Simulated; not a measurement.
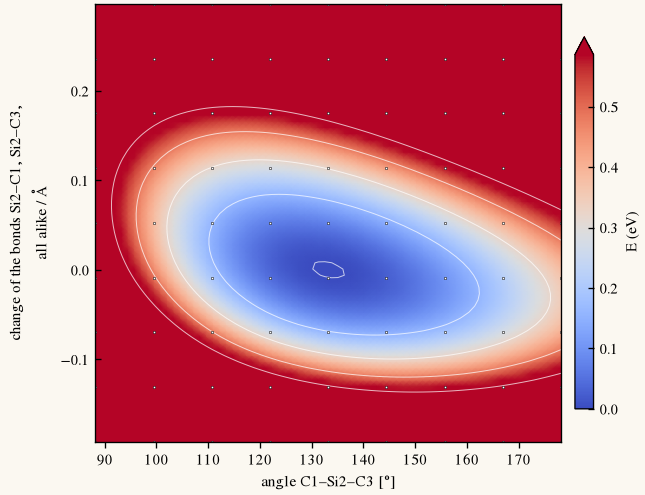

C₂H₆Si₂, SMILES C#[Si]C[SiH3]. First axis: angle C1–Si2–C3. Second axis: change of the bonds Si2–C1, Si2–C3, all alike. Nothing is relaxed (all other coordinates rigid). The scan uses a 9 × 9 grid. Points are written as (first, second). All energies are given in eV relative to the lowest grid point. Level of theory: RKS PBE0-D4/def2-TZVP.

Drawn: a smooth colour map with a few white contour lines, dots at the grid points, one colour for all values above the top of the scale. Between grid points the surface is interpolated.

Q: Where is the minimum, and how stiff is the well along each coordinate?

A: The interpolated minimum is at angle C1–Si2–C3 ≈ 133.2°, the second coordinate ≈ 0.000 Å. The curvatures there are about 1.8 eV/rad² and 61 eV/Å², with a cross term of about 3.9 eV/(rad·Å). Round the minimum the valley is somewhat tilted: raising angle C1–Si2–C3 shifts the best value of the second coordinate downwards (coupling k₁₂/√(k₁₁k₂₂) about 0.4).

Cost: the run behind this (10 atoms in its input) took 13 min on one thread of Arm Neoverse V1. Command: `dft run input.yaml --threads 1 --pin off --max-ram 2560MiB --backend cpu --events-out ev --progress --plain --runs-dir out`. The host was shared, and the program was a development build.
